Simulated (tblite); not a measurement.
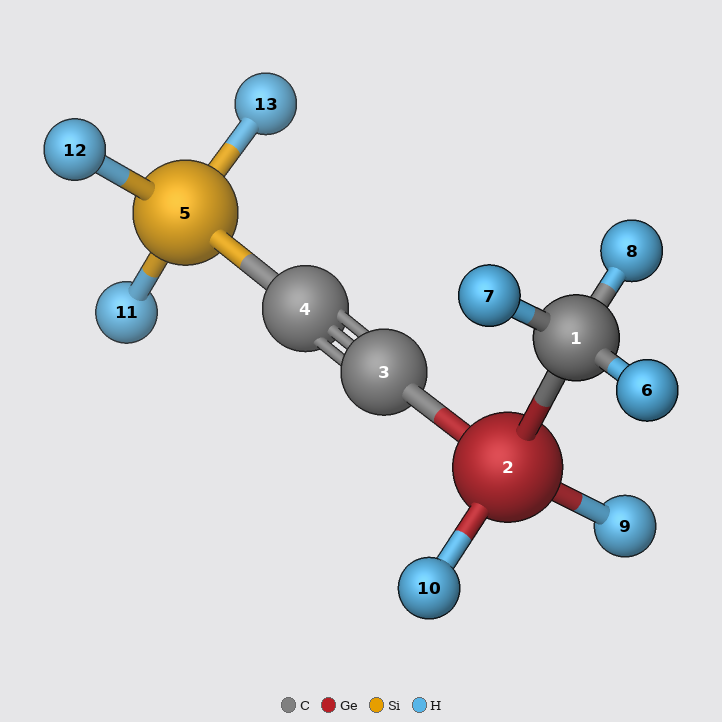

Numbered structure. The geometry was computed by an optimisation with GFN2-xTB. A GFN2-xTB frequency run at this geometry shows a minimum.

What is the geometry at Ge2?

Answer. Ge2 has 4 neighbours (C1 at 1.96, C3 at 1.90, H9 at 1.50, H10 at 1.50 Å); the arrangement is tetrahedral.

What is the geometry at C4?

Answer. C4 has 2 neighbours (C3 at 1.21, Si5 at 1.85 Å); the arrangement is linear.

Describe the coordination of atom 3.

Answer. C3 has 2 neighbours (Ge2 at 1.90, C4 at 1.21 Å); the arrangement is linear.

Describe the coordination of atom 1.

Answer. C1 has 4 neighbours (Ge2 at 1.96, H6 at 1.09, H7 at 1.09, H8 at 1.09 Å); the arrangement is tetrahedral.

Cost: the GFN2-xTB harmonic vibrations run behind this (13 atoms in its input) took 0.36 s on one thread of Arm Neoverse V1, with a peak memory of 0.18 GiB. The host was shared, so the time is rough.
